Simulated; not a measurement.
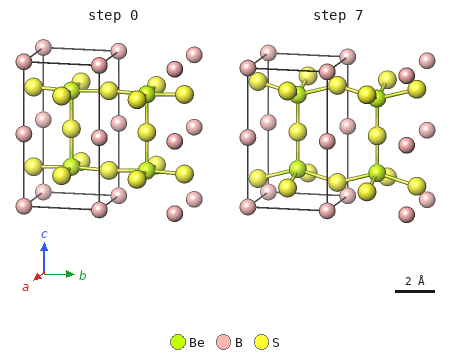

The structure of solid Be₂B₂S₅ (a generated structure, set up in P4/mmm) (coarse preliminary run) before (left) and after (right) a relaxation, at one scale.

The picture is a ball-and-stick view of the cell of the calculation, repeated 1 × 2 × 1 with one cell outlined, seen slightly off an axis.

All numbers below come from DFT PBE, scalar-relativistic, plane waves, PAW. Settings: plane-wave cutoff 420 eV; k-point mesh 4 × 4 × 2; occupations gaussian; smearing width 0.1 eV; no spin polarisation; cell and atoms relaxed; force threshold 0.04 eV/Å; at most 70 steps.

Question: What changed between the two?

Answer: The energy falls by 259 meV per atom in 6 accepted moves (7 points after the start). The largest force component goes from 1.2 to 0.039 eV/Å. Pressure: 6.54 GPa at the start and 0.06 GPa at the end. At 1 point the geometry stayed and the basis and grid were re-selected for the new cell (energy shift of 0.3 meV per atom at most each time). The largest moves relative to the cell, 0.55 Å, are those of S atoms. Largest moves by element: S 0.55 Å, Be 0.03 Å. B stays in place. The drawn cell changes as follows: a = b 4.080 → 4.293 Å (+5.2 %), c 7.707 → 7.413 Å (−3.8 %); the volume changes by +6.5 %. Near-neighbour distances that change, for instance: S–S 3.460 → 2.237 Å, Be–S 2.042 → 2.230 Å, Be–S 2.033 → 1.984 Å. New near contacts form: S–S (3.46 → 2.24 Å). Bond angles that change, for instance: Be–S–Be 174.9° → 148.6°, S–Be–S 174.9° → 148.6°, S–Be–S 92.5° → 105.7°. The space group stays P4/mmm (No. 123).

Limits of the set-up: the k-point mesh may be coarse for a cell with partly filled bands.

Timing: the PBE cell relaxation behind this (9 atoms in its input) needed 47 s of wall time on one thread of Arm Neoverse N1, with a peak memory of 0.37 GiB. Launch command: `dft run input.yaml --threads 1 --pin off --max-ram 2048MiB --backend cpu --events-out ev --progress --plain --runs-dir out`. The host was shared, and the program was a development build.
